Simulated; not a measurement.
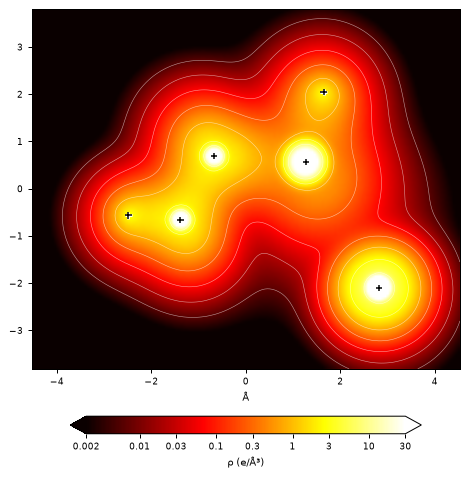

The electron density on a plane through atoms (crosses mark nuclei in the plane).

These are results of isolated molecule in a Gaussian basis; Kohn-Sham density functional theory, functional PBE0, not measurements.

Candidates:
A. CMgSeZn
B. C2H6S2
C. C2H6KSi (doublet)

Question: Which candidate gave the map?

Answer: Candidate C: C2H6KSi on the plane of atoms K3, Si4 and H10, which holds C, K, Si and H. C–C (1.53 Å): the density is about 1.6 e/Å³ at the midpoint. C–Si (1.94 Å): ρ is about 0.84 e/Å³ halfway.

Cost: 3 timed runs behind this (inputs of 4 to 10 atoms) took 6.3 to 15 s of wall time each, on 2 threads of Arm Neoverse V1 or Arm Neoverse V2. The hosts were shared with other jobs. The program was a development build.
